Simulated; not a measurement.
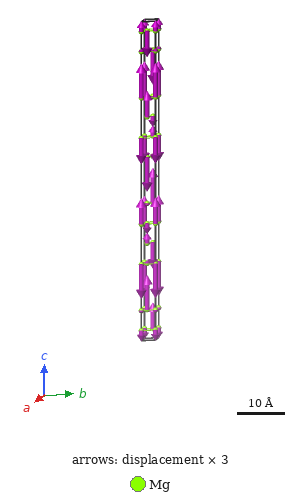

This is a relaxation of crystalline Mg (built on the C_166 type) (coarse preliminary run). The starting structure is drawn; purple arrows show the displacements (the part carried along by the change of the cell is left out), 3 times their true length.

The picture is a ball-and-stick view of the conventional cell (3 times the calculation's cell), seen slightly off an axis. Lengths and directions refer to the drawn axes.

Case: C type (R-3m, No. 166).

The calculation used DFT PBE, scalar-relativistic, plane waves, PAW.

Input
```yaml
crystal:
  lattice:
    - [1.6064196277, 0.9274668044, 23.2909137497]
    - [-1.6064196277, 0.9274668044, 23.2909137497]
    - [0.0, -1.854933609, 23.2909137497]
  atoms:
    - { symbol: Mg, position: [0.239, 0.239, 0.239] }
    - { symbol: Mg, position: [0.761, 0.761, 0.761] }
    - { symbol: Mg, position: [0.094, 0.094, 0.094] }
    - { symbol: Mg, position: [0.906, 0.906, 0.906] }
    - { symbol: Mg, position: [0.031, 0.031, 0.031] }
    - { symbol: Mg, position: [0.969, 0.969, 0.969] }
    - { symbol: Mg, position: [0.365, 0.365, 0.365] }
    - { symbol: Mg, position: [0.635, 0.635, 0.635] }
basis:
  ecutwfc: 420
kpoints:
  mp_grid: { grid: [6, 6, 6] }
hamiltonian:
  xc: pbe
scf:
  occupations: { method: gaussian, width: 0.1 }
  lower_state_search: "off"
output:
  forces: true
  stress: true
  eigenvalues: true
relax:
  adjacent_minimum: "off"
  f_tol: 0.04
  max_steps: 70
  cell: { stress_tol: 0.4 }
```

Question: Describe the change and its energy.

Answer: The largest moves relative to the cell, 2.54 Å, are those of Mg1 and Mg2. Mg1 goes along −c. The volume changes by +3.5 %, with a = b 3.213 → 3.114 Å (−3.1 %), c 69.873 → 77.038 Å (+10.3 %). Among the contacts that change: Mg3–Mg7 4.734 → 3.216 Å, Mg1–Mg4 1.855 → 3.299 Å, Mg5–Mg6 4.332 → 3.216 Å, Mg1–Mg1 3.213 → 3.114 Å. New bonds form: Mg3–Mg7 (4.73 → 3.22 Å), Mg4–Mg8 (4.73 → 3.22 Å), Mg5–Mg6 (4.33 → 3.22 Å). The space group stays R-3m (No. 166). Over 22 accepted moves (23 points after the start) the energy falls by 5553 meV per atom. The largest force component goes from 0.88 to 0.02 eV/Å. Pressure: 51.86 GPa at the start and −0.01 GPa at the end. At 1 point the geometry stayed and the basis and grid were re-selected for the new cell (energy shift of 0.1 meV per atom at most each time).

Time and hardware: the PBE cell relaxation behind this (8 atoms in its input) took 87 s on 4 threads (processor not recorded). The program was a development build.
